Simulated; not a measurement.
**FeCuC6N6: from a guess to a relaxed structure**

The task: take a trial cell of FeCuC6N6 to zero force and stress.

Computed with an electronic-structure code (DFT PBE, scalar-relativistic, plane waves, PAW, unless a step's input says otherwise).

## (1) The structure to begin with

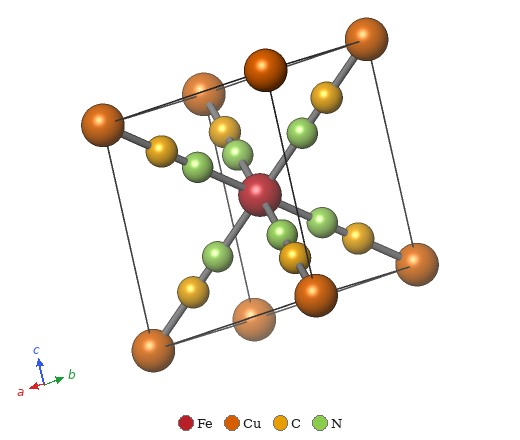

The starting structure, seen slightly off an axis (iron red, copper orange, carbon amber, nitrogen green). Atoms on the faces are drawn again on the opposite ones.

Structure file:

```xyz
14
Lattice="0.0000 5.1170 5.1170 5.1170 0.0000 5.1170 5.1170 5.1170 0.0000" Properties=species:S:1:pos:R:3 pbc="T T T"
Fe    5.1170    5.1170    5.1170
Cu    0.0000    0.0000    0.0000
C     1.9170    5.1170    5.1170
C     5.1170    1.9170    5.1170
C     5.1170    5.1170    1.9170
C     8.3170    5.1170    5.1170
C     5.1170    8.3170    5.1170
C     5.1170    5.1170    8.3170
N     3.0870    5.1170    5.1170
N     5.1170    3.0870    5.1170
N     5.1170    5.1170    3.0870
N     7.1470    5.1170    5.1170
N     5.1170    7.1470    5.1170
N     5.1170    5.1170    7.1470
```

Recipe of the guess: cyanide-bridged rock-salt net of two metals, 0 guest cations a cell (Fm-3m, No. 225). Its size is a rough estimate.

## (2) Probe: one point on a coarse mesh

The input, input.yaml:

```yaml
crystal:
  lattice:
    - [0.0, 5.117, 5.117]
    - [5.117, 0.0, 5.117]
    - [5.117, 5.117, 0.0]
  atoms:
    - { symbol: Fe, position: [0.5, 0.5, 0.5], spin: 4.0 }
    - { symbol: Cu, position: [0.0, 0.0, 0.0], spin: 1.0 }
    - { symbol: C, position: [0.81268321, 0.18731679, 0.18731679] }
    - { symbol: C, position: [0.18731679, 0.81268321, 0.18731679] }
    - { symbol: C, position: [0.18731679, 0.18731679, 0.81268321] }
    - { symbol: C, position: [0.18731679, 0.81268321, 0.81268321] }
    - { symbol: C, position: [0.81268321, 0.18731679, 0.81268321] }
    - { symbol: C, position: [0.81268321, 0.81268321, 0.18731679] }
    - { symbol: "N", position: [0.69835841, 0.30164159, 0.30164159] }
    - { symbol: "N", position: [0.30164159, 0.69835841, 0.30164159] }
    - { symbol: "N", position: [0.30164159, 0.30164159, 0.69835841] }
    - { symbol: "N", position: [0.30164159, 0.69835841, 0.69835841] }
    - { symbol: "N", position: [0.69835841, 0.30164159, 0.69835841] }
    - { symbol: "N", position: [0.69835841, 0.69835841, 0.30164159] }
basis:
  ecutwfc: 420
kpoints:
  mp_grid: { grid: [4, 4, 4] }
hamiltonian:
  xc: pbe
scf:
  occupations: { method: gaussian, width: 0.1 }
  lower_state_search: "off"
output:
  forces: true
  stress: true
  eigenvalues: true
  populations: true
magnetization:
  spin_polarized: true
```

On the command line:

```console
$ dft run input.yaml --threads 1 --pin off --max-ram 2560MiB --backend cpu --events-out ev --progress --plain --runs-dir out
```

Standard output, cut to the lines that bear on the results:

```text
[...]
SCF converged after 34 iterations
Magnetization: 2.0607 μB (45.5303 up, 43.4697 down)
Absolute magnetization: 2.4836 μB (∫|ρ↑−ρ↓|, with the PAW one-centre terms)
Spin contamination: 0.0120 ħ² per cell (⟨S²⟩ above its minimum at these occupations)
[...]
Free energy (F): -14905.445611 eV
[...]
E sigma→0 (E₀):  -14905.412479 eV
Entropy (-TS):   -0.066264 eV (-4.733 meV/atom)
Fermi energy:    0.426908 eV
[...]
--- Forces (eV/Å), atoms counted from 1 ---
  atom   1  Fe     0.00000000    -0.00000000     0.00000000
  atom   2  Cu    -0.00000000     0.00000000    -0.00000000
  atom   3  C      1.95079255     0.00000000     0.00000000
[...]
        0.000000      -1.738182      -0.000000
        0.000000       0.000000      -1.738182
  P = ⅓ Tr σ = -1.7382 GPa (-17.382 kbar)
--- Band table (eV; the first three rows and the last of 16) ---
[...]
--- Löwdin populations: 14 sites ---
  site symbol       q [e]    m [muB]
     0     Fe     15.1027     0.6824
     1     Cu     17.7333     0.3927
     2      C      4.0717     0.1975
     3      C      4.0717     0.1975
     4      C      4.0717     0.1975
     5      C      4.0717     0.1975
     6      C      4.0717     0.1975
     7      C      4.0717     0.1975
     8      N      5.1567    -0.0388
     9      N      5.1567    -0.0388
    10      N      5.1567    -0.0388
    11      N      5.1567    -0.0388
    12      N      5.1567    -0.0388
    13      N      5.1567    -0.0388
  spilling = 0.008918 (of n_electrons = 89.000000)
```

Run time: 17 s. Hardware: 1 thread of AMD EPYC 9R45 (Zen 5), shared host; peak memory 0.74 GiB.

Site by site:

```csv
atom,moment in the atom's sphere (μB),Löwdin electrons
Fe1,0.61,15.10
Cu2,0.57,17.73
C3,0.05,4.07
C4,0.05,4.07
C5,0.05,4.07
C6,0.05,4.07
C7,0.05,4.07
C8,0.05,4.07
N9,-0.01,5.16
N10,-0.01,5.16
N11,-0.01,5.16
N12,-0.01,5.16
N13,-0.01,5.16
N14,-0.01,5.16
```

The Löwdin counts miss 0.79 of the 89 electrons, which the atomic orbitals do not span, so they are no charges.

Read-out: pressure -1.7 GPa, largest force 1.95 eV/Å, gap on this mesh none (metal). A cheap, loose relaxation comes first.

(Part 1 of 3 ends here.)
